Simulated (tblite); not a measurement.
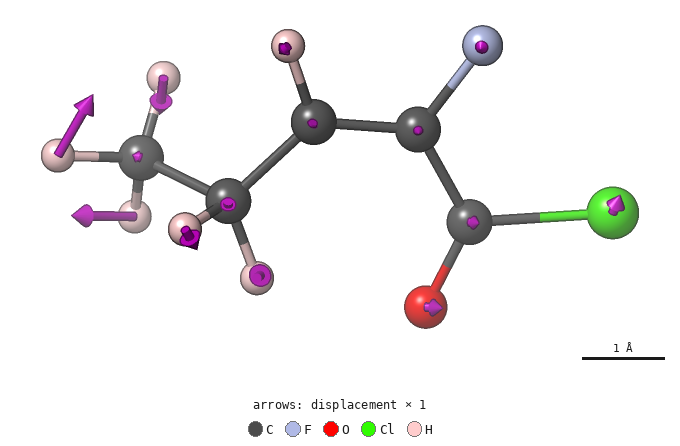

A relaxation of C5H6ClFO. The starting structure is drawn; purple arrows show the displacements, at their true length. The two geometries are superimposed by the best rigid fit.

A ball-and-stick model, seen at a tilt.

Computed with GFN2-xTB geometry optimisation, gas phase in tblite 0.8.0. 

Atoms of which element are displaced furthest, and by how much?

Hydrogen: up to 0.99 Å, against 0.29 Å for chlorine.

Describe the change and its energy.

After 91 geometry steps the energy has fallen by 10.5 kcal/mol. An H atom moves most after the best rigid fit: 0.99 Å. By element the largest moves are H 0.99 Å, Cl 0.29 Å, O 0.25 Å, C 0.21 Å, F 0.15 Å. Near-neighbour distances that change, for instance: C–H 1.149 → 1.095 Å, C–O 1.239 → 1.193 Å, C–H 1.125 → 1.088 Å, C–C 1.307 → 1.338 Å. Among the angles between lasting bonds that change: H–C–H 102.3° → 107.8°, O–C–Cl 115.9° → 120.5°, C–C–H 115.1° → 110.8°. Groups turn about C–C by about 55°.

Run time: the GFN2-xTB geometry optimisation behind this (14 atoms in its input) took 0.94 s of wall time on one thread of Arm Neoverse N1, with a peak memory of 0.18 GiB. The host was shared with other jobs.
